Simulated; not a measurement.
**Run report: C$_{2}$H$_{6}$FSi, single-point calculation**

The run: single-point calculation of C$_{2}$H$_{6}$FSi, multiplicity 2, SMILES [CH2][SiH](C)F. Method and program: B3LYP/6-31G*, UKS.

The geometry comes from this level: PBE0-D4/def2-TZVP.

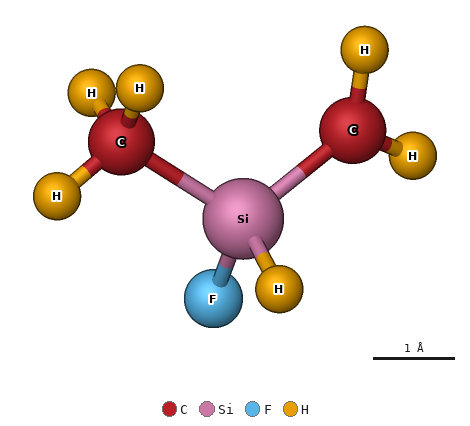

*The structure as given in the input (ball-and-stick view, seen at a tilt).*

Bond lengths as drawn: C–H 1.09 Å, C–Si 1.83 to 1.86 Å, F–Si 1.61 Å and H–Si 1.49 Å.

**Input file**
```yaml
basis:
  gaussian: {orbitals: "6-31G*"}
crystal:
  periodic: [false, false, false]
  atoms:
    - {symbol: C, position_ang: [-1.099600, 1.283300, -0.238500]}
    - {symbol: Si, position_ang: [-0.130700, -0.223700, -0.630300]}
    - {symbol: C, position_ang: [0.977300, -0.727100, 0.770800]}
    - {symbol: F, position_ang: [-1.162200, -1.414600, -0.944400]}
    - {symbol: H, position_ang: [-0.725600, 2.069700, 0.410500]}
    - {symbol: H, position_ang: [-2.076000, 1.479800, -0.671100]}
    - {symbol: H, position_ang: [0.663100, -0.034300, -1.876000]}
    - {symbol: H, position_ang: [0.402600, -0.917400, 1.680000]}
    - {symbol: H, position_ang: [1.700200, 0.065500, 0.983800]}
    - {symbol: H, position_ang: [1.534100, -1.632200, 0.518200]}
magnetization: {spin_polarized: true, initial_magnetization: 1}
hamiltonian: {xc: {name: B3LYP}}
accuracy: high
output: {orbitals: {seedname: orbitals}}
```

Launched with:
```bash
dft run job.yaml --threads 1 --pin off --max-ram 2610MiB --events-out events.jsonl --progress --plain --runs-dir runs
```

**Output**
```
Functional definition: B3LYP
  name "B3LYP"
  parameter a0 = 0.2
  parameter ax = 0.72
  parameter ac = 0.81
  exchange = (1 - a0 - ax)*slater_x + ax*b88_x + a0*exact_x
  correlation = (1 - ac)*vwn_rpa_c + ac*lyp_c
1751 factors; integrals over basis functions are off by at most 3.8e-9 eV
mean field evaluation 1: about -12760.0946 eV, gradient 4.0e1 eV
mean field evaluation 2: about -12757.8378 eV, gradient 4.6e1 eV
mean field evaluation 4: about -12766.7159 eV, gradient 1.8e0 eV
mean field evaluation 8: about -12766.8659 eV, gradient 1.5e-1 eV
mean field evaluation 16: about -12766.8661 eV, gradient 5.1e-5 eV
mean field -12766.86606547 eV, -469.1736742134 hartree, gradient 4.5e-8 eV, S^2 0.753273; 0 other end points of the search recorded, 0 dependent functions left out
reference -12766.86610325 eV, -469.1736756019 hartree; 21, 20 occupied and 55, 56 virtual orbitals, 1751 factors
Total energy: -12766.86610325 eV, -469.1736756019 hartree
```

**Summary**

- outcome: converged
- total energy: −469.173676 hartree
- basis functions: 76
- ⟨S²⟩: 0.753
- SCF solution under orbital rotations: stable
- HOMO (either spin): −6.53 eV
- LUMO (either spin): −2.41 eV
- hardware: 1 thread of Arm Neoverse V2, 24 GiB of memory available, shared host
- wall time: 11 s
- peak memory: 0.35 GiB
